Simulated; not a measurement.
# The crystal structure of AlGaN₂

AlGaN₂ in the trigonal space group P3m1, a = 3.143 Å and c = 5.093 Å. This is the relaxed structure, by r²SCAN.

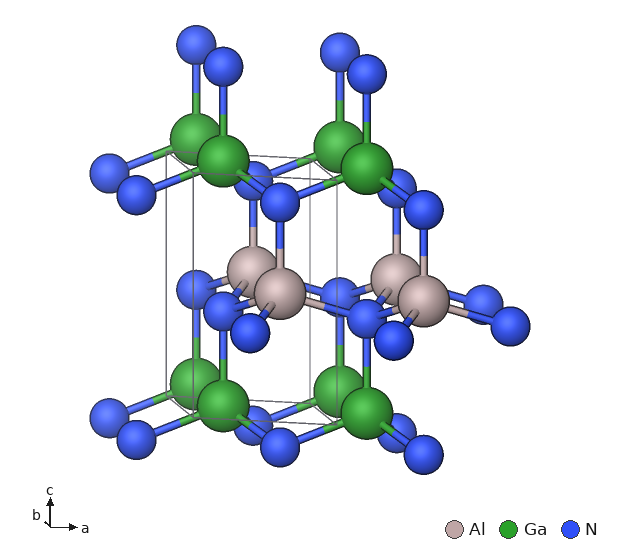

Thin lines mark the conventional cell. Atoms beyond the cell are drawn where they complete the neighbours of those inside.

## Questions

1. By how many N atoms is Al surrounded, and in which shape?
2. How many N atoms surround each Ga, and how are they arranged?

## Answers

1. Four N, at the corners of a tetrahedron, 1.89–1.90 Å away.
2. Four N, at the corners of a tetrahedron, 1.93–1.96 Å away.

This arrangement was built for the calculation; it isn't taken from a measured crystal.

The run (cell relaxation, r2SCAN, AlGaN2, 4 atoms, k-mesh 9×9×4, cutoff 600 eV) took 44 s on 4 threads of AMD EPYC (Zen 3), shared host.
